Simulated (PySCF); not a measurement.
# C6H12S: a tour of settings

Aim: see how C6H12S (`CSCCC1CC1`) answers to the choice of functional, basis, grid and SCF options, and what happens with inputs that are wrong on purpose.

The runs use PySCF 2.14.0, with density-fitted response routines of our own; the level of theory stands in each step. All values are computed, except where a source is named. Atoms count from 0, in the outputs and in this text.

### 1 The molecule as given

19 atoms, charge 0, multiplicity 1; geometry from: GFN2-xTB.

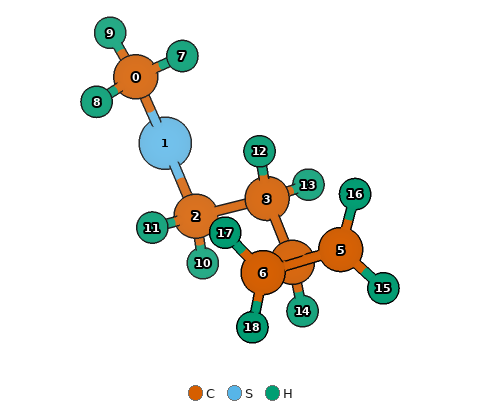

The starting geometry (carbon orange, sulfur blue, hydrogen teal), atoms numbered.

### 2 Spin-spin couplings: mPW1PW91/def2-SVPD

Job settings and geometry (Å):

```
{"job": {"kind": "j", "xc": "mPW1PW91", "basis": "def2-SVPD", "scf": {"guess": "huckel", "conv": 1e-07}}, "charge": 0, "multiplicity": 1}
C      3.052184    -0.458862     0.396519
S      2.522306     0.155134    -1.227644
C      0.853750     0.760352    -0.814279
C     -0.143316    -0.363264    -0.564762
C     -1.526138     0.188161    -0.309225
C     -2.510648    -0.609289     0.491125
C     -1.905988     0.633331     1.070731
H      2.462191    -1.325497     0.679925
H      2.953010     0.334991     1.131688
H      4.094015    -0.743257     0.295801
H      0.552515     1.354626    -1.676668
H      0.940782     1.415685     0.053281
H      0.171970    -0.951453     0.299341
H     -0.159504    -1.023977    -1.435589
H     -1.920544     0.767039    -1.135877
H     -3.549354    -0.590506     0.199678
H     -2.189310    -1.561196     0.885801
H     -1.178325     0.520064     1.860347
H     -2.529399     1.507170     1.180614
```

Method: mPW1PW91/def2-SVPD indirect spin-spin coupling, non-relativistic, gas phase.

Started as:

```console
$ OMP_NUM_THREADS=1 python probes_run.py task.json out
```

The driver reads the jobs from task.json and runs them one after another.

Standard output:

```text
final grid: 143464 points
cycle   1  E = -629.2807254989  dE =  7.536e-01  |g| = 4.098e+00  |ddm| = 1.543e+01
cycle   2  E = -599.6641250965  dE =  2.962e+01  |g| = 7.644e+00  |ddm| = 1.317e+02
cycle   3  E = -620.7909116210  dE = -2.113e+01  |g| = 4.636e+00  |ddm| = 1.325e+02
cycle   4  E = -633.4736906233  dE = -1.268e+01  |g| = 8.673e-01  |ddm| = 2.163e+01
cycle   5  E = -633.6547918101  dE = -1.811e-01  |g| = 4.824e-01  |ddm| = 4.195e+00
cycle   6  E = -633.7145256902  dE = -5.973e-02  |g| = 1.226e-01  |ddm| = 1.222e+00
cycle   7  E = -633.7179102975  dE = -3.385e-03  |g| = 5.161e-02  |ddm| = 3.266e-01
cycle   8  E = -633.7185943500  dE = -6.841e-04  |g| = 1.174e-02  |ddm| = 1.364e-01
cycle   9  E = -633.7186264231  dE = -3.207e-05  |g| = 4.874e-03  |ddm| = 3.461e-02
cycle  10  E = -633.7186332242  dE = -6.801e-06  |g| = 1.530e-03  |ddm| = 1.200e-02
cycle  11  E = -633.7186338309  dE = -6.067e-07  |g| = 4.280e-04  |ddm| = 4.387e-03
cycle  12  E = -633.7186338759  dE = -4.497e-08  |g| = 1.214e-04  |ddm| = 1.014e-03
converged SCF energy = -633.7186338759

Indirect spin-spin couplings (Hz)
  i      j    bonds     total        FC       PSO       DSO        SD
  0 C    1 S    1    -12.656   -13.877     1.190     0.031         -
  0 C    2 C    2     -1.242    -1.214    -0.039     0.011         -
  0 C    3 C    3      1.056     1.079    -0.044     0.021         -
  0 C    7 H    1    176.079   174.664     0.670     0.745         -
  0 C    8 H    1    173.674   172.258     0.677     0.740         -
  0 C    9 H    1    175.385   173.945     0.739     0.701         -
  0 C   10 H    3      9.041     9.286     0.215    -0.461         -
  0 C   11 H    3      4.285     4.167    -0.029     0.147         -
  0 C   12 H    4      0.241     0.118    -0.207     0.330         -
  0 C   13 H    4     -0.163    -0.120     0.061    -0.104         -
  0 C   14 H    5      0.202     0.271     0.132    -0.201         -
  1 S    2 C    1    -11.959   -12.920     0.920     0.041         -
  1 S    3 C    2      0.681     0.904    -0.228     0.005         -
  1 S    4 C    3      1.589     1.711    -0.112    -0.011         -
  1 S    7 H    2      0.165     0.084     0.133    -0.052         -
  1 S    8 H    2     -0.007    -0.194     0.240    -0.053         -
  1 S    9 H    2      4.179     3.763     0.462    -0.045         -
  1 S   10 H    2      4.517     4.211     0.326    -0.020         -
  1 S   11 H    2     -0.413    -0.517     0.134    -0.031         -
  1 S   12 H    3      0.583     0.553     0.023     0.008         -
  1 S   13 H    3      0.514     0.580    -0.087     0.021         -
  1 S   14 H    4     -0.157    -0.092    -0.018    -0.047         -
  2 C    3 C    1     79.885    80.228    -0.594     0.251         -
  2 C    4 C    2     -1.812    -1.725    -0.150     0.064         -
  2 C    5 C    3      9.931    10.001    -0.019    -0.051         -
  2 C    6 C    3      2.054     2.059    -0.019     0.014         -
  2 C    7 H    3      1.042     1.038    -0.038     0.042         -
  2 C    8 H    3      3.424     3.338    -0.060     0.145         -
  2 C    9 H    3     10.023    10.267     0.194    -0.438         -
  2 C   10 H    1    175.917   174.422     0.476     1.019         -
  2 C   11 H    1    175.311   173.851     0.410     1.050         -
  2 C   12 H    2     -9.093    -9.116    -0.011     0.034         -
  2 C   13 H    2     -8.750    -8.764     0.007     0.008         -
  2 C   14 H    3      2.421     2.296     0.004     0.120         -
  2 C   15 H    4      1.009     1.053     0.216    -0.260         -
  2 C   16 H    4     -0.687    -0.660     0.144    -0.171         -
  2 C   17 H    4     -0.241    -0.318    -0.041     0.118         -
  2 C   18 H    4      0.177     0.160     0.114    -0.096         -
  3 C    4 C    1     92.316    92.599    -0.547     0.265         -
  3 C    5 C    2     -1.992    -1.852    -0.140     0.000         -
  3 C    6 C    2     -2.833    -2.701    -0.133     0.001         -
  3 C    7 H    4      0.517     0.390    -0.164     0.291         -
  3 C    8 H    4      0.610     0.604     0.006    -0.001         -
  3 C    9 H    4     -0.359    -0.249     0.143    -0.253         -
  3 C   10 H    2     -6.850    -6.835     0.014    -0.029         -
  3 C   11 H    2     -4.674    -4.696     0.041    -0.018         -
  3 C   12 H    1    161.164   159.408     0.668     1.088         -
  3 C   13 H    1    169.936   168.303     0.617     1.015         -
  3 C   14 H    2     -1.913    -1.887     0.071    -0.097         -
  3 C   15 H    3      2.960     3.083     0.239    -0.362         -
  3 C   16 H    3      6.162     6.107    -0.065     0.120         -
  3 C   17 H    3      6.073     6.036    -0.085     0.123         -
  3 C   18 H    3      2.941     3.070     0.240    -0.369         -
  4 C    5 C    1     41.132    41.664    -0.745     0.213         -
  4 C    6 C    1     40.970    41.490    -0.736     0.216         -
  4 C    9 H    5      0.154     0.224     0.147    -0.217         -
  4 C   10 H    3      3.196     3.114    -0.103     0.185         -
  4 C   11 H    3      1.821     1.777    -0.118     0.161         -
  4 C   12 H    2     -9.909    -9.997     0.056     0.032         -
  4 C   13 H    2     -7.917    -7.916    -0.017     0.015         -
  4 C   14 H    1    201.356   199.692     0.547     1.117         -
  4 C   15 H    2     -4.490    -4.475     0.262    -0.277         -
  4 C   16 H    2     -5.648    -5.676     0.279    -0.251         -
  4 C   17 H    2     -5.401    -5.443     0.280    -0.238         -
  4 C   18 H    2     -4.484    -4.478     0.265    -0.270         -
  5 C    6 C    1     38.952    39.260    -0.490     0.182         -
  5 C   10 H    4     -0.316    -0.236     0.159    -0.240         -
  5 C   11 H    4     -0.226    -0.174     0.138    -0.189         -
  5 C   12 H    3      2.943     2.839    -0.014     0.118         -
  5 C   13 H    3      1.192     1.230     0.066    -0.103         -
  5 C   14 H    2     -4.513    -4.481     0.250    -0.283         -
  5 C   15 H    1    203.299   201.769     0.700     0.830         -
  5 C   16 H    1    200.647   199.108     0.672     0.867         -
  5 C   17 H    2     -5.419    -5.434     0.337    -0.322         -
  5 C   18 H    2     -5.320    -5.327     0.363    -0.356         -
  6 C   12 H    3      3.078     2.971    -0.005     0.112         -
  6 C   13 H    3      9.952    10.124     0.249    -0.421         -
  6 C   14 H    2     -4.287    -4.262     0.248    -0.273         -
  6 C   15 H    2     -5.330    -5.336     0.362    -0.356         -
  6 C   16 H    2     -5.400    -5.406     0.335    -0.329         -
  6 C   17 H    1    198.426   196.851     0.680     0.895         -
  6 C   18 H    1    203.272   201.737     0.688     0.847         -
  7 H    8 H    2    -10.226    -9.937     2.200    -2.489         -
  7 H    9 H    2    -13.348   -13.083     2.248    -2.514         -
  7 H   10 H    4     -1.207    -0.561     0.984    -1.631         -
  7 H   12 H    5      0.667    -0.237    -2.133     3.036         -
  7 H   13 H    5      0.240     0.075    -0.243     0.408         -
  7 H   14 H    6     -0.162     0.028     0.538    -0.727         -
  7 H   16 H    7      0.200     0.002    -0.386     0.583         -
  7 H   17 H    7      0.234    -0.000    -0.487     0.721         -
  8 H    9 H    2    -13.932   -13.645     2.272    -2.558         -
  8 H   10 H    4     -0.580    -0.100     0.762    -1.242         -
  8 H   11 H    4      0.871     0.144    -1.294     2.021         -
  8 H   12 H    5      0.290     0.024    -0.483     0.748         -
  8 H   13 H    5     -0.372    -0.025     0.703    -1.050         -
  8 H   14 H    6     -0.196    -0.009     0.480    -0.667         -
  8 H   15 H    7     -0.158    -0.002     0.480    -0.636         -
  8 H   17 H    7      0.278     0.006    -0.616     0.888         -
  9 H   11 H    4     -0.729    -0.249     0.809    -1.289         -
  9 H   12 H    5     -0.287    -0.086     0.458    -0.658         -
  9 H   13 H    5     -0.311     0.087     0.599    -0.998         -
  9 H   14 H    6     -0.210     0.120     0.661    -0.991         -
  9 H   15 H    7     -0.221    -0.001     0.549    -0.769         -
  9 H   18 H    7     -0.219     0.000     0.538    -0.757         -
 10 H   11 H    2    -14.105   -14.041     1.677    -1.741         -
 10 H   12 H    3      9.806    10.511     1.803    -2.508         -
 10 H   13 H    3      3.175     3.010     0.262    -0.097         -
 10 H   14 H    4      0.376    -0.166    -1.011     1.552         -
 10 H   15 H    5     -0.225    -0.060     0.640    -0.805         -
 10 H   16 H    5     -0.227     0.021     0.828    -1.076         -
 11 H   12 H    3      3.553     3.361     0.085     0.106         -
 11 H   13 H    3      8.865     9.563     1.839    -2.536         -
 11 H   15 H    5     -0.159     0.069     0.830    -1.057         -
 11 H   17 H    5      0.512     0.023    -1.049     1.538         -
 12 H   13 H    2    -14.211   -14.088     1.482    -1.605         -
 12 H   14 H    3      7.750     8.506     1.868    -2.623         -
 12 H   15 H    4     -0.555    -0.182     1.111    -1.484         -
 12 H   16 H    4      0.297    -0.253    -1.188     1.737         -
 12 H   17 H    4      0.298    -0.242    -1.170     1.710         -
 12 H   18 H    4     -0.577    -0.197     1.134    -1.513         -
 13 H   14 H    3      2.564     2.548     0.263    -0.248         -
 13 H   15 H    4     -0.381    -0.145     0.677    -0.913         -
 13 H   16 H    4     -0.250    -0.287     0.014     0.023         -
 13 H   17 H    4     -0.815    -0.439     1.076    -1.453         -
 13 H   18 H    4      0.454     0.902     1.303    -1.751         -
 14 H   15 H    3      6.411     6.405     0.226    -0.220         -
 14 H   16 H    3      2.764     3.527     1.937    -2.700         -
 14 H   17 H    3      2.858     3.606     1.925    -2.672         -
 14 H   18 H    3      6.179     6.165     0.209    -0.195         -
 15 H   16 H    2     -8.962    -8.360     2.332    -2.933         -
 15 H   17 H    3      3.409     4.164     1.996    -2.750         -
 15 H   18 H    3      6.694     6.743     0.413    -0.462         -
 16 H   17 H    3      6.855     6.842     0.274    -0.261         -
 16 H   18 H    3      3.391     4.150     2.008    -2.767         -
 17 H   18 H    2     -9.044    -8.471     2.280    -2.852         -
```

It took 38 s on 1 thread of AMD EPYC 9R45, shared host; peak memory 0.98 GiB.

This basis has no tight s functions, so the Fermi-contact terms are rough.

Couplings of 1 Hz or more, nine at most for each number of bonds, with means over like pairs (isotopes 13C, 1H, 33S):

```
   pair  bonds  J (Hz)  Fermi contact (Hz)  dihedral (°)
 C5–H15      1   203.3               201.8             –
 C4–H14      1   201.4               199.7             –
 C5–H16      1   199.5               198.0             –
 C2–H10      1   175.6               174.1             –
  C0–H7      1   175.0               173.6             –
 C3–H12      1   165.6               163.9             –
  C3–C4      1    92.3                92.6             –
  C2–C3      1    79.9                80.2             –
  C4–C5      1    41.1                41.6             –
H12–H13      2   -14.2               -14.1             –
H10–H11      2   -14.1               -14.0             –
  H7–H8      2   -12.5               -12.2             –
H15–H16      2    -9.0                -8.4             –
 C2–H12      2    -8.9                -8.9             –
 C4–H12      2    -8.9                -9.0             –
 C3–H10      2    -5.8                -5.8             –
 C4–H16      2    -5.5                -5.6             –
 C5–H17      2    -5.4                -5.4             –
H10–H12      3     9.3                10.0           180
H16–H17      3     6.9                 6.8             0
H15–H18      3     6.7                 6.7             0
 C0–H10      3     6.7                 6.7             –
 C5–H12      3     6.4                 6.5             –
H14–H15      3     6.3                 6.3             1
 C3–H16      3     6.1                 6.1             1
  C2–C5      3     6.0                 6.0             –
H12–H14      3     5.2                 5.5             –
```

The spin-dipole term was not solved, so all couplings lack that part.

The response was solved for the nuclei of C, H alone, so couplings that need other nuclei can be missing.

Quadrupole couplings from the field gradients of the same density:

```
atom  isotope  eQq/h (MHz)     η
  S1      33S         42.7  0.61
```

### 3 NMR shieldings: BP86/pcSseg-1

The job, as its differences from that of step 2:

```diff
@@ -1,2 +1,2 @@
-{"job": {"kind": "j", "xc": "mPW1PW91", "basis": "def2-SVPD", "scf": {"guess": "huckel", "conv": 1e-07}}, "charge": 0, "multiplicity": 1}
+{"job": {"kind": "nmr", "xc": "BP86", "basis": "pcSseg-1", "pop": false}, "charge": 0, "multiplicity": 1}
 C      3.052184    -0.458862     0.396519
```

With the program's defaults for keys left out, this is: GIAO BP86/pcSseg-1 NMR shielding, non-relativistic, gas phase.

Standard output:

```text
coarse grid: 15584 points
cycle   1  E = -633.8552831412  dE =  5.131e-01  |g| = 5.739e-01  |ddm| = 3.858e+00
cycle   2  E = -633.7456770255  dE =  1.096e-01  |g| = 8.708e-01  |ddm| = 1.334e+00
cycle   3  E = -633.9472748686  dE = -2.016e-01  |g| = 9.524e-02  |ddm| = 8.944e-01
cycle   4  E = -633.9495602835  dE = -2.285e-03  |g| = 3.404e-02  |ddm| = 1.953e-01
cycle   5  E = -633.9498112045  dE = -2.509e-04  |g| = 1.040e-02  |ddm| = 4.429e-02
cycle   6  E = -633.9498342788  dE = -2.307e-05  |g| = 3.675e-03  |ddm| = 1.356e-02
cycle   7  E = -633.9498376819  dE = -3.403e-06  |g| = 9.658e-04  |ddm| = 5.006e-03
final grid: 143464 points
cycle   8  E = -634.0123088079  dE = -7.948e-05  |g| = 6.830e-03  |ddm| = 4.282e-02
cycle   9  E = -634.0122878905  dE =  2.092e-05  |g| = 1.110e-02  |ddm| = 1.628e-02
cycle  10  E = -634.0123204368  dE = -3.255e-05  |g| = 1.189e-03  |ddm| = 1.180e-02
cycle  11  E = -634.0123207564  dE = -3.196e-07  |g| = 3.181e-04  |ddm| = 2.032e-03
cycle  12  E = -634.0123207567  dE = -2.899e-10  |g| = 1.047e-04  |ddm| = 3.720e-04
cycle  13  E = -634.0123207815  dE = -2.484e-08  |g| = 2.691e-05  |ddm| = 1.626e-04
cycle  14  E = -634.0123207817  dE = -1.673e-10  |g| = 7.800e-06  |ddm| = 3.596e-05
converged SCF energy = -634.0123207817

GIAO shielding tensors (ppm)
atom      isotropic    diamagn.    paramagn.     s11        s22        s33       span
  0 C      161.183     250.589     -89.406    140.803    159.638    183.108     42.305
  1 S      508.103    1055.759    -547.656    404.103    428.302    691.904    287.801
  2 C      139.416     249.358    -109.942    122.863    133.610    161.776     38.913
  3 C      140.154     248.180    -108.026    115.942    135.374    169.147     53.206
  4 C      166.809     248.787     -81.978    136.120    152.752    211.554     75.434
  5 C      175.221     254.780     -79.559    145.667    170.128    209.869     64.203
  6 C      174.731     251.926     -77.194    141.942    171.182    211.070     69.128
  7 H       29.256      31.541      -2.285     23.789     28.669     35.309     11.520
  8 H       29.933      30.571      -0.638     25.817     27.344     36.636     10.819
  9 H       29.781      27.848       1.933     24.960     26.700     37.683     12.723
 10 H       29.200      31.223      -2.023     23.348     30.016     34.238     10.890
 11 H       29.188      32.843      -3.655     23.340     31.136     33.088      9.748
 12 H       30.978      34.211      -3.233     25.257     31.946     35.732     10.475
 13 H       29.557      31.625      -2.067     24.133     30.490     34.048      9.915
 14 H       31.057      31.925      -0.868     24.320     29.389     39.460     15.140
 15 H       31.203      29.810       1.393     25.375     26.915     41.320     15.945
 16 H       31.632      32.055      -0.424     25.691     29.697     39.507     13.816
 17 H       31.824      32.504      -0.680     26.704     29.526     39.241     12.537
 18 H       31.271      30.324       0.946     25.801     26.814     41.198     15.396
```

Wall time 25 s (1 thread of AMD EPYC 9R45, shared host); peak memory 0.7 GiB.

Shifts follow as δ = σ(reference) − σ, with reference shieldings (ppm) from runs at the same level and on the same kind of geometry: ¹H TMS 31.71, ¹³C TMS 182.3. The references are single molecules in the gas phase. Atoms listed in one row are averaged.

```
     atoms                               environment  σ (ppm)  δ (ppm)
        C2                       sp3 CH2 bonded to S    139.4     42.9
        C3                                   sp3 CH2    140.2     42.2
        C0                 methyl carbon bonded to S    161.2     21.1
        C4                three-membered-ring carbon    166.8     15.5
    C5, C6                three-membered-ring carbon    175.0      7.3
  H10, H11        hydrogen on an sp3 CH2 bonded to S    29.19     2.51
H7, H8, H9   hydrogen on a methyl carbon bonded to S    29.66     2.05
  H12, H13                    hydrogen on an sp3 CH2    30.27     1.44
       H14  hydrogen on a three-membered-ring carbon    31.06     0.65
  H15, H18  hydrogen on a three-membered-ring carbon    31.24     0.47
  H16, H17  hydrogen on a three-membered-ring carbon    31.73    -0.02
        S1                            sulfide sulfur      508        –
```

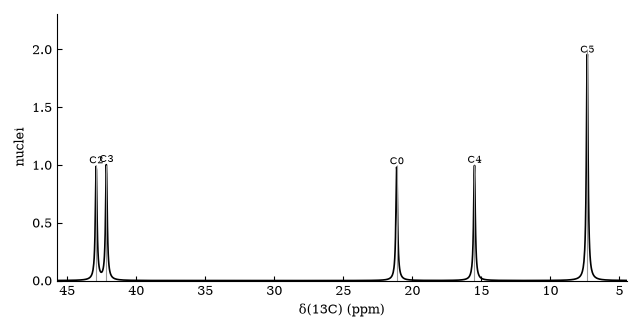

¹³C lines at the computed shifts, without couplings. Lines are broadened to a width of 0.14 ppm (Lorentzian).

Ring of atoms C4, C5, C6: NICS(0) -43.3, NICS(1) -8.5, NICS(1)zz -22.3 ppm (means of both faces).

In rings of three or four atoms NICS is ruled by the nearby σ bonds, so it says little on aromaticity.

### 4 Shielding tensors: PBE0/cc-pCVDZ

The job, as its differences from that of step 3:

```diff
@@ -1,2 +1,2 @@
-{"job": {"kind": "nmr", "xc": "BP86", "basis": "pcSseg-1", "pop": false}, "charge": 0, "multiplicity": 1}
+{"job": {"kind": "nmr", "xc": "PBE0", "basis": "cc-pCVDZ", "pop": true, "grid": 0, "scf": {"max_cycle": 75}}, "charge": 0, "multiplicity": 1}
 C      3.052184    -0.458862     0.396519
```

With the program's defaults for keys left out, this is: PBE0/cc-pCVDZ.

Standard output:

```text
KeyError: 'Element h (Z=1) not found in basis cc-pCVDZ version 0'
```

Run time: 0.01 s. Hardware: 1 thread of AMD EPYC 9R45, shared host.

**What went wrong.** The basis cc-pCVDZ has no functions for an element of the molecule, so the input was refused before any integral. The remedy is to choose a basis that covers all elements.

(Part 1 of 2 ends here.)
